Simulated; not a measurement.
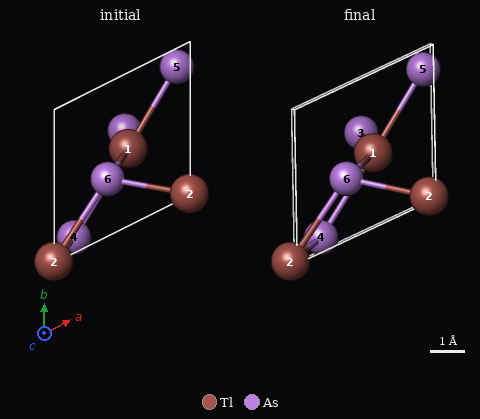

The structure of a crystal of TlAs2 (built on the fluorite_225 type) (coarse preliminary run) before (left) and after (right) a relaxation, at one scale.

A ball-and-stick model of the cell of the calculation, seen along the c axis.

Theory: DFT PBE, scalar-relativistic, plane waves, PAW.

Input file:
```yaml
crystal:
  lattice:
    - [-3.3762339324, -0.0126139584, -3.4026608289]
    - [-3.414191533, -3.4547210632, 0.0253436421]
    - [-6.7176011462, 3.3185955013, 3.3804080687]
  atoms:
    - { symbol: Tl, position: [0.5441666547, 0.5039266586, 0.4928312425] }
    - { symbol: Tl, position: [0.9959332084, 1.0106758371, 0.9901698633] }
    - { symbol: As, position: [0.5192539077, 0.632185528, 0.1256488359] }
    - { symbol: As, position: [0.1443964003, 0.1023580777, 0.6333465029] }
    - { symbol: As, position: [0.9031427794, 0.878194947, 0.3717865988] }
    - { symbol: As, position: [0.3931070495, 0.3726589516, 0.8862169566] }
basis:
  ecutwfc: 420
kpoints:
  mp_grid: { grid: [6, 6, 6] }
hamiltonian:
  xc: pbe
scf:
  occupations: { method: gaussian, width: 0.1 }
output:
  forces: true
  stress: true
  eigenvalues: true
relax:
  adjacent_minimum: "off"
  f_tol: 0.015
  max_steps: 120
  cell: { stress_tol: 0.15 }
```

Launched with:
```bash
dft run input.yaml --threads 1 --pin off --max-ram 2560MiB --backend cpu --events-out ev --progress --plain --runs-dir out
```

> Describe what moved and what it gained.

The run was cut off at its time limit before the relaxation converged, so the last structure is only a point on the way. Over 1 geometry step the energy falls by 81.4 meV per atom. Largest force component: 0.77 eV/Å at the start, 0.73 eV/Å at the end. The pressure goes from 2.69 to −0.96 GPa. Tl2 moves most relative to the cell: 0.20 Å along [−2 1 0]. Largest moves by element: Tl 0.20 Å, As 0.17 Å. The volume changes by +5.8 %, with a 4.793 → 4.858 Å (+1.3 %), b 4.857 → 4.879 Å (+0.4 %), c 8.220 → 8.414 Å (+2.4 %), β 73.6° → 72.5°, γ 60.4° → 62.7°. Among the contacts that change: Tl2–As3 2.599 → 2.809 Å, Tl1–As3 2.925 → 3.125 Å, Tl2–As4 2.772 → 2.921 Å, Tl1–As4 3.153 → 3.013 Å. Bond angles that change, for instance: Tl1–As5–Tl2 110.6° → 120.2°, Tl1–As4–Tl2 108.9° → 100.2°, Tl2–As6–Tl2 115.9° → 121.0°. The space group stays P1 (No. 1).

Run time: the PBE cell relaxation behind this (6 atoms in its input) was stopped at its time limit after 97 s of wall time on one thread of AMD EPYC 9R45 (Zen 5), with a peak memory of 0.87 GiB. The host was shared, and the program was a development build.
